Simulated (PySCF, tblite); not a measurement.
# C₄H₉GeNO: geometry, infrared bands and NMR shifts

What infrared bands and NMR shifts should C₄H₉GeNO (`C=[C]([GeH3])CNC=O`) show?

Programs: tblite 0.8.0 and PySCF 2.14.0, with density-fitted response routines of our own. Each step states its level of theory. These are calculated values for one molecule in the gas phase, unless marked as measured. Atoms count from 0, in the outputs and in this text.

**1. The molecule as given**

16 atoms, charge 0, multiplicity 1; geometry from: force field or distance geometry start.

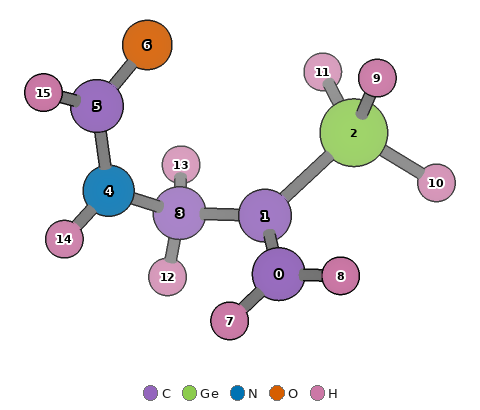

As it starts; carbon purple, germanium green, nitrogen blue, oxygen orange, hydrogen pink, atoms numbered; sticks join atoms by distance.

**2. Optimising the geometry with GFN2-xTB**

What the job is given:

```
{"job": {"kind": "relax", "xc": "GFN2-xTB", "basis": "xTB"}, "charge": 0, "multiplicity": 1}
C     -0.817100     0.623900    -1.738900
C     -0.704700    -0.032800    -0.593400
Ge    -1.900100     0.344800     0.871200
C      0.361400    -1.083000    -0.420700
N      1.693000    -0.496400    -0.486900
C      2.234100     0.322700     0.543300
O      1.583100     0.561800     1.590900
H     -0.154700     0.427300    -2.567800
H     -1.590400     1.378900    -1.859900
H     -1.769500     1.837400     1.273200
H     -3.367300     0.071500     0.408800
H     -1.575500    -0.548800     2.089900
H      0.242100    -1.852500    -1.201900
H      0.251900    -1.612300     0.559600
H      2.279400    -0.678800    -1.333600
H      3.226700     0.745200     0.445400
```

Command:

```console
OMP_NUM_THREADS=1 python probes_run.py task.json out
```

This one command runs all jobs of the session in turn.

Output:

```text
step      E/eV     max force
  0    -598.70878    3.985
  1    -598.91880    3.354
  2    -599.01764    0.962
  3    -599.07103    0.660
  4    -599.12240    0.570
  5    -599.13951    0.419
  6    -599.15936    0.265
  7    -599.16374    0.239
  8    -599.16895    0.199
  9    -599.17256    0.201
 10    -599.17570    0.159
 11    -599.17943    0.177
 12    -599.18553    0.280
 13    -599.19289    0.288
 14    -599.19911    0.204
 15    -599.20409    0.189
 16    -599.20971    0.198
 17    -599.21659    0.245
 18    -599.22546    0.266
 19    -599.23446    0.261
 20    -599.24254    0.193
 21    -599.25044    0.253
 22    -599.25959    0.365
 23    -599.26944    0.333
 24    -599.27816    0.286
 25    -599.28405    0.257
 26    -599.28893    0.242
 27    -599.29501    0.243
 28    -599.30997    0.264
 29    -599.31629    0.216
 30    -599.32477    0.173
 31    -599.32916    0.149
 32    -599.33307    0.141
 33    -599.33552    0.119
 34    -599.33769    0.129
 35    -599.34003    0.146
 36    -599.34244    0.146
 37    -599.34416    0.102
 38    -599.34515    0.065
 39    -599.34587    0.076
 40    -599.34669    0.085
 41    -599.34776    0.101
 42    -599.34889    0.088
 43    -599.35006    0.077
 44    -599.35136    0.118
 45    -599.35282    0.141
 46    -599.35430    0.128
 47    -599.35569    0.114
 48    -599.35705    0.113
 49    -599.35855    0.127
 50    -599.36014    0.122
 51    -599.36149    0.092
 52    -599.36242    0.075
 53    -599.36310    0.053
 54    -599.36360    0.059
 55    -599.36399    0.045
 56    -599.36432    0.052
 57    -599.36469    0.049
 58    -599.36523    0.057
 59    -599.36575    0.049
 60    -599.36623    0.049
 61    -599.36669    0.048
 62    -599.36724    0.075
 63    -599.36783    0.071
 64    -599.36828    0.038
 65    -599.36851    0.033
 66    -599.36866    0.038
 67    -599.36889    0.059
 68    -599.36928    0.069
 69    -599.36974    0.059
 70    -599.37005    0.036
 71    -599.37023    0.035
 72    -599.37039    0.040
 73    -599.37066    0.049
 74    -599.37108    0.064
 75    -599.37151    0.051
 76    -599.37182    0.035
 77    -599.37202    0.029
 78    -599.37221    0.034
 79    -599.37242    0.052
 80    -599.37262    0.036
 81    -599.37283    0.042
 82    -599.37305    0.045
 83    -599.37329    0.043
 84    -599.37352    0.037
 85    -599.37366    0.035
 86    -599.37378    0.037
 87    -599.37394    0.036
 88    -599.37416    0.050
 89    -599.37444    0.050
 90    -599.37473    0.046
 91    -599.37507    0.049
 92    -599.37550    0.060
 93    -599.37604    0.071
 94    -599.37660    0.060
 95    -599.37709    0.049
 96    -599.37748    0.044
 97    -599.37776    0.077
 98    -599.37808    0.090
 99    -599.37844    0.045
100    -599.37888    0.141
101    -599.37931    0.084
102    -599.37954    0.050
103    -599.37993    0.035
104    -599.38007    0.029
105    -599.38032    0.041
106    -599.38050    0.041
107    -599.38066    0.042
108    -599.38077    0.026
109    -599.38086    0.023
110    -599.38095    0.034
111    -599.38106    0.044
112    -599.38117    0.025
113    -599.38126    0.026
114    -599.38133    0.024
115    -599.38142    0.046
116    -599.38154    0.026
117    -599.38166    0.035
118    -599.38174    0.018
119    -599.38179    0.023
120    -599.38184    0.029
121    -599.38191    0.029
122    -599.38197    0.019
123    -599.38203    0.016
124    -599.38207    0.013
125    -599.38211    0.017
126    -599.38213    0.009
```

The steps of the relaxation: (not every step is listed)

| step | energy from step 0 (eV) | largest force (eV/Å) |
| --- | --- | --- |
| 0 | 0.0000 | 3.9853 |
| 1 | -0.2100 | 3.3535 |
| 2 | -0.3089 | 0.9624 |
| 3 | -0.3622 | 0.6596 |
| 4 | -0.4136 | 0.5698 |
| 5 | -0.4307 | 0.4190 |
| 6 | -0.4506 | 0.2646 |
| 7 | -0.4550 | 0.2390 |
| 8 | -0.4602 | 0.1994 |
| 19 | -0.5257 | 0.2608 |
| 30 | -0.6160 | 0.1730 |
| 41 | -0.6390 | 0.1012 |
| 52 | -0.6536 | 0.0751 |
| 63 | -0.6590 | 0.0712 |
| 74 | -0.6623 | 0.0636 |
| 85 | -0.6649 | 0.0348 |
| 96 | -0.6687 | 0.0435 |
| 107 | -0.6719 | 0.0420 |
| 118 | -0.6730 | 0.0177 |
| 121 | -0.6731 | 0.0286 |
| 122 | -0.6732 | 0.0192 |
| 123 | -0.6732 | 0.0162 |
| 124 | -0.6733 | 0.0134 |
| 125 | -0.6733 | 0.0175 |
| 126 | -0.6733 | 0.0093 |

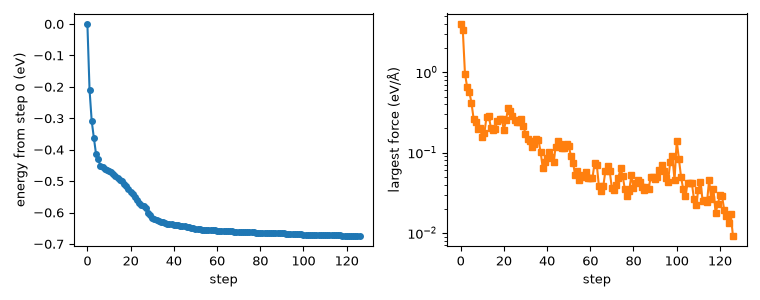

Energy and force, step by step.

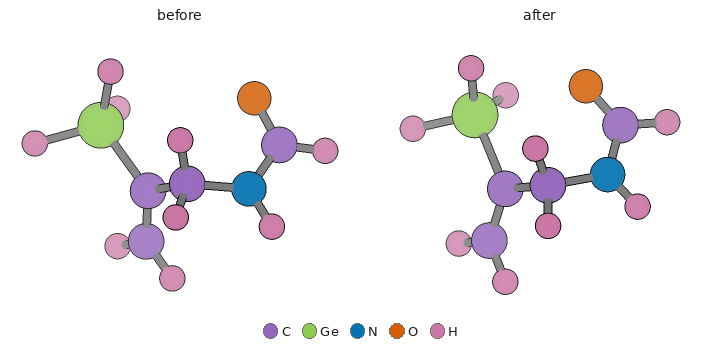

Before and after, at one scale.

Distances of close pairs at the start and the end, largest changes first:

```
   bond  before (Å)  after (Å)  change (Å)
  N4–C5       1.423      1.335      -0.088
 Ge2–H9       1.551      1.487      -0.065
Ge2–H11       1.546      1.486      -0.059
Ge2–H10       1.562      1.514      -0.049
  C5–O6       1.256      1.210      -0.046
 N4–H14       1.046      1.006      -0.040
 C1–Ge2       1.928      1.967      +0.039
 C3–H13       1.119      1.096      -0.023
```

The next job starts from the end point, and lists it.

**3. Infrared spectrum with GFN2-xTB**

What the job is given:

```
{"job": {"kind": "ir", "xc": "GFN2-xTB", "basis": "xTB"}, "charge": 0, "multiplicity": 1}
C     -1.073801     0.355121    -1.904117
C     -0.673405    -0.087532    -0.722742
Ge    -1.520511     0.511032     0.948537
C      0.463585    -1.069233    -0.622813
N      1.723806    -0.401077    -0.329761
C      1.879776     0.272618     0.811801
O      1.037440     0.369272     1.675454
H     -0.625170     0.034034    -2.835075
H     -1.886904     1.058354    -1.986233
H     -1.036017     1.830889     1.431895
H     -2.977434     0.720463     0.594418
H     -1.478204    -0.542017     1.996590
H      0.585715    -1.630668    -1.551588
H      0.257521    -1.766679     0.197180
H      2.436291    -0.375832    -1.039598
H      2.879712     0.730198     0.915121
```

Output:

```text
mode    cm-1     km/mol
  1      35.1      4.63
  2     127.1     34.39
  3     160.0     11.10
  4     200.5      5.99
  5     250.8      4.08
  6     276.8     23.74
  7     316.2     52.92
  8     327.6     11.76
  9     430.7      7.13
 10     465.4     25.26
 11     529.8     24.61
 12     544.0     90.95
 13     605.9    106.26
 14     694.7      2.83
 15     770.2    302.94
 16     773.3      8.63
 17     842.8    162.19
 18     900.7    105.60
 19     910.0     22.73
 20     918.2     25.92
 21     940.0      1.54
 22     980.5      5.13
 23    1007.8      6.89
 24    1157.5      1.71
 25    1201.9      5.48
 26    1224.8      9.04
 27    1308.3      5.72
 28    1359.2      5.82
 29    1406.5     56.32
 30    1414.6     46.15
 31    1445.9      0.88
 32    1681.8      0.19
 33    1737.5    493.32
 34    1914.2    375.01
 35    2065.5    290.86
 36    2121.9    420.13
 37    2791.0    147.13
 38    2923.1     20.36
 39    2965.7     41.31
 40    3039.7     64.29
 41    3094.6     29.04
 42    3471.6      9.36
```

Which atoms move in the most intense modes:

```
cm⁻¹  km/mol                        atoms
 606   106.3   C1 27 %, H9 23 %, H10 20 %
 770   302.9  H11 40 %, H9 38 %, H10 18 %
 843   162.2  H11 46 %, H10 29 %, H9 23 %
1738   493.3             C5 64 %, O6 32 %
1914   375.0                     H10 94 %
2066   290.9            H9 52 %, H11 42 %
2122   420.1            H11 54 %, H9 44 %
2791   147.1                     H15 94 %
```

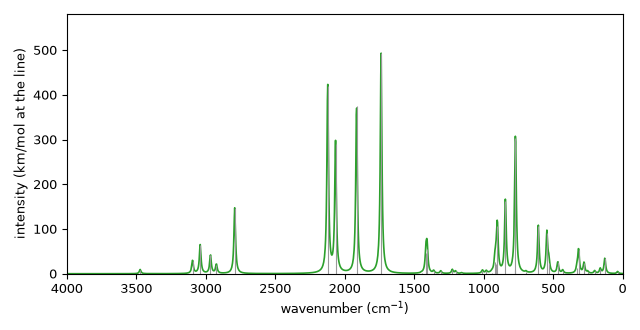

The infrared spectrum from these modes, unscaled. Lines are broadened to a width of 14 cm⁻¹ (Lorentzian).

**4. Shielding tensors: PBE0/pcSseg-1**

Settings changed since step 3:

```diff
@@ -1,2 +1,2 @@
-{"job": {"kind": "ir", "xc": "GFN2-xTB", "basis": "xTB"}, "charge": 0, "multiplicity": 1}
+{"job": {"kind": "nmr", "xc": "PBE0", "basis": "pcSseg-1"}, "charge": 0, "multiplicity": 1}
 C     -1.073801     0.355121    -1.904117
```

Method: GIAO PBE0/pcSseg-1 NMR shielding, non-relativistic, gas phase.

Output:

```text
coarse grid: 60688 points
cycle   1  E = -2363.7716221509  dE =  3.675e-01  |g| = 1.155e+00  |ddm| = 3.690e+00
cycle   2  E = -2363.2431118984  dE =  5.285e-01  |g| = 1.953e+00  |ddm| = 2.377e+00
cycle   3  E = -2363.9043726281  dE = -6.613e-01  |g| = 4.621e-01  |ddm| = 1.987e+00
cycle   4  E = -2363.9404639323  dE = -3.609e-02  |g| = 9.609e-02  |ddm| = 3.521e-01
cycle   5  E = -2363.9416115085  dE = -1.148e-03  |g| = 3.005e-02  |ddm| = 7.735e-02
cycle   6  E = -2363.9417875802  dE = -1.761e-04  |g| = 9.943e-03  |ddm| = 2.468e-02
cycle   7  E = -2363.9418050641  dE = -1.748e-05  |g| = 2.176e-03  |ddm| = 7.353e-03
cycle   8  E = -2363.9418060117  dE = -9.475e-07  |g| = 1.070e-03  |ddm| = 2.750e-03
final grid: 128424 points
cycle   9  E = -2363.9418591105  dE =  5.175e-07  |g| = 1.936e-03  |ddm| = 3.468e-03
cycle  10  E = -2363.9418567469  dE =  2.364e-06  |g| = 3.705e-03  |ddm| = 4.364e-03
cycle  11  E = -2363.9418600063  dE = -3.259e-06  |g| = 1.938e-04  |ddm| = 2.858e-03
cycle  12  E = -2363.9418600132  dE = -6.887e-09  |g| = 3.724e-05  |ddm| = 1.640e-04
cycle  13  E = -2363.9418600135  dE = -2.719e-10  |g| = 8.541e-06  |ddm| = 3.110e-05
converged SCF energy = -2363.9418600135

GIAO shielding tensors (ppm)
atom      isotropic    diamagn.    paramagn.     s11        s22        s33       span
  0 C       50.250     252.992    -202.742    -65.269     69.681    146.337    211.605
  1 C       31.438     263.939    -232.501    -87.579     10.616    171.277    258.856
  2 Ge    1542.047    2754.072   -1212.026   1443.191   1515.672   1667.276    224.085
  3 C      133.768     245.100    -111.332    115.396    132.212    153.697     38.301
  4 N      120.624     329.537    -208.914      7.258    151.681    202.932    195.674
  5 C       23.539     246.331    -222.791    -67.553     39.724     98.447    166.000
  6 O      -87.975     404.121    -492.096   -381.503   -196.772    314.352    695.855
  7 H       25.550      31.563      -6.013     21.535     25.035     30.080      8.545
  8 H       25.843      31.351      -5.509     22.725     23.640     31.164      8.439
  9 H       27.372      29.481      -2.109     20.695     23.604     37.817     17.121
 10 H       27.825      29.377      -1.552     20.944     23.142     39.390     18.446
 11 H       27.398      29.203      -1.805     21.015     23.572     37.606     16.590
 12 H       28.406      31.496      -3.090     24.055     28.058     33.103      9.048
 13 H       27.239      30.697      -3.457     24.081     26.898     30.739      6.658
 14 H       26.288      33.071      -6.783     21.730     26.265     30.870      9.139
 15 H       23.675      26.497      -2.822     19.620     23.391     28.013      8.393
```

It took 44 s on 1 thread of Arm Neoverse V1, shared host; peak memory 0.98 GiB.

Shifts follow as δ = σ(reference) − σ, with reference shieldings (ppm) from runs at the same level and on the same kind of geometry: ¹H TMS 31.72, ¹³C TMS 186.9, ¹⁵N NH3 267.7, ¹⁷O H2O 336.1, ⁷³Ge GeMe4 1331. The references are single molecules in the gas phase, so shifts against H2O, NH3, PH3, H3PO4 or CFCl3 are not on the usual liquid scales and can be off by tens of ppm. Atoms listed in one row are averaged.

| atoms | environment | σ (ppm) | δ (ppm) |
| --- | --- | --- | --- |
| C5 | amide carbonyl carbon | 23.5 | 163.4 |
| C1 | fully substituted alkene carbon | 31.4 | 155.5 |
| C0 | terminal =CH2 carbon | 50.2 | 136.7 |
| C3 | allylic sp3 CH2 bonded to N | 133.8 | 53.2 |
| H15 | hydrogen on an amide carbonyl carbon | 23.67 | 8.04 |
| H7 | hydrogen on a terminal =CH2 carbon | 25.55 | 6.17 |
| H8 | hydrogen on a terminal =CH2 carbon | 25.84 | 5.87 |
| H14 | hydrogen on an amide-type nitrogen | 26.29 | 5.43 |
| H9, H10, H11 | hydrogen on a germanium bonded to C | 27.53 | 4.19 |
| H12, H13 | hydrogen on an allylic sp3 CH2 bonded to N | 27.82 | 3.89 |
| Ge2 | germanium bonded to C, 3 H | 1542 | -211 |
| N4 | amide-type nitrogen | 120.6 | 147.1 |
| O6 | amide-type carbonyl oxygen | -88.0 | 424.1 |

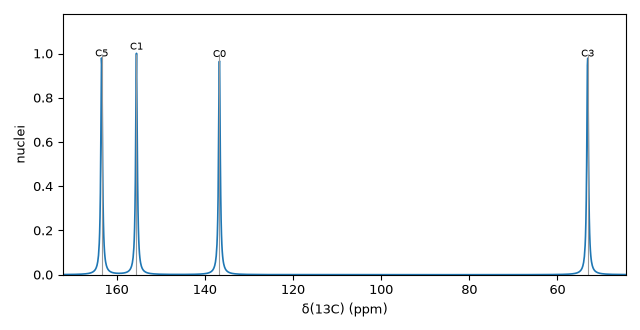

¹³C lines at the computed shifts, without couplings. Lines are broadened to a width of 0.44 ppm (Lorentzian).

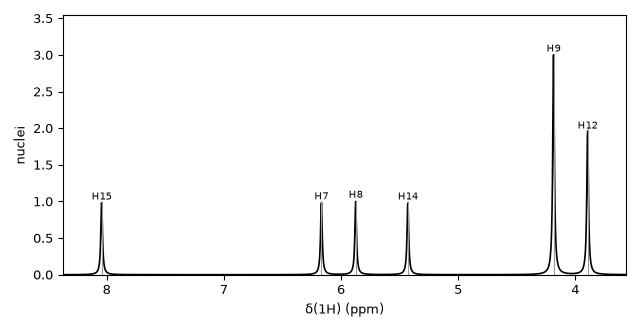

¹H lines at the computed shifts, without couplings. Lines are broadened to a width of 0.02 ppm (Lorentzian).

Charges from the same density, by scheme (e):

```csv
atoms,Mulliken,IAO,Hirshfeld,ESP fit
C0,-0.07,-0.30,-0.10,-0.53
C1,-0.60,-0.22,-0.08,0.11
Ge2,0.42,0.50,0.27,0.21
C3,0.06,-0.16,-0.02,-0.20
N4,-0.46,-0.33,-0.10,-0.38
C5,0.44,0.31,0.14,0.42
O6,-0.46,-0.48,-0.23,-0.46
```

Hirshfeld charges:

C0 -0.10; C1 -0.08; Ge2 0.27; C3 -0.02; N4 -0.10; C5 0.14; O6 -0.23; H7 0.04; H8 0.04; H9 -0.08; H10 -0.10; H11 -0.07; H12 0.05; H13 0.04; H14 0.14; H15 0.05

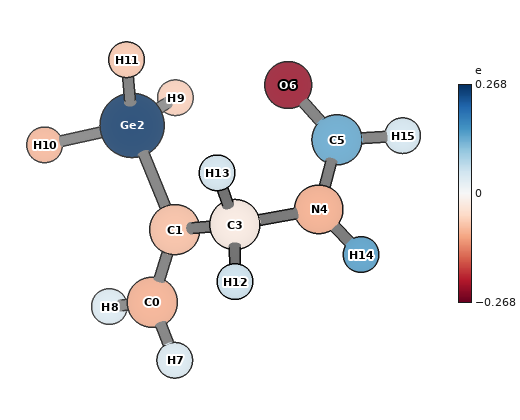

Hirshfeld charges, as colours on the atoms.

Mayer bond orders: C0–C1 1.98, C1–Ge2 0.79, C1–C3 1.00, C3–N4 0.92, N4–C5 1.23, C5–O6 1.81.

The fields below are evaluated on a grid from the run's orbitals.

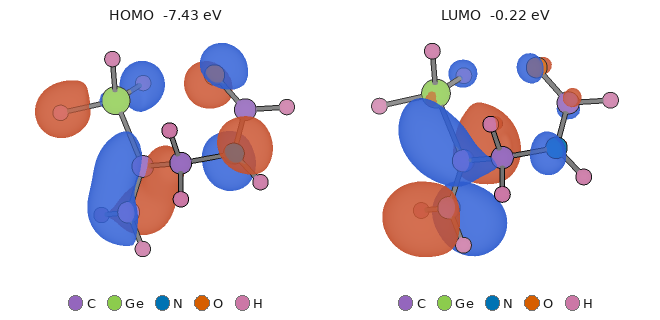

Frontier orbitals at PBE0/pcSseg-1; each surface holds 70 % of the orbital's density, blue and red mark the sign.

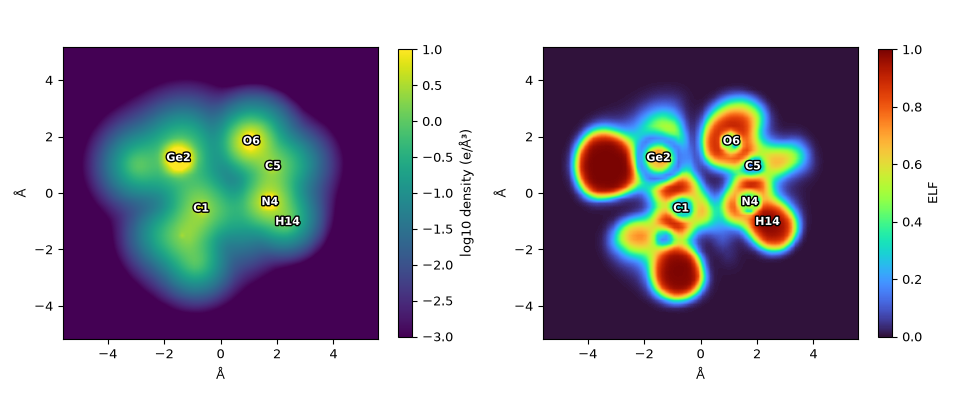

Density (left) and ELF (right) in a plane through or near 6 of the atoms.

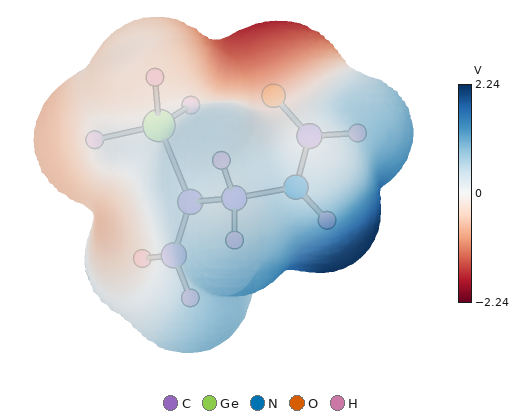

The potential that a unit positive charge feels on the 0.002 e/bohr³ surface, from -1.74 V near O6 to 2.24 V near H14.

**5. Outcome**

| quantity | value |
| --- | --- |
| strongest single infrared mode (GFN2-xTB) | 1738 cm⁻¹, 493 km/mol |
| zero-point energy (GFN2-xTB) | 73.4 kcal/mol |
| ¹³C shifts against TMS (PBE0/pcSseg-1) | 163.4, 155.5, 136.7, 53.2 ppm |
| ¹H shifts against TMS (PBE0/pcSseg-1, means over atoms taken as alike) | 8.04, 6.17, 5.87, 5.43, 4.19, 3.89 ppm |
| ⁷³Ge shifts against GeMe4 (PBE0/pcSseg-1) | -211 ppm |
| ¹⁵N shifts against NH3 (PBE0/pcSseg-1) | 147.1 ppm |
| ¹⁷O shifts against H2O (PBE0/pcSseg-1) | 424.1 ppm |
| surface potential, least and greatest | -1.74 V and 2.24 V |

The optimisation took 126 steps and gained 0.673 eV; among the close pairs (by a distance rule), N4–C5 changed most, from 1.423 to 1.335 Å. No mode is imaginary among the 42: a minimum at this level. The strongest single mode, at 1738 cm⁻¹, moves mainly C5 and O6. Unscaled tight-binding wavenumbers are off by several per cent, some by more. Its intensities can rank the bands wrongly. At PBE0/pcSseg-1: The widest tensor belongs to O6: span 696 ppm, with a paramagnetic part of -492 ppm. Spin-orbit coupling is left out, which matters for shieldings and couplings at and beside the heavy atoms.
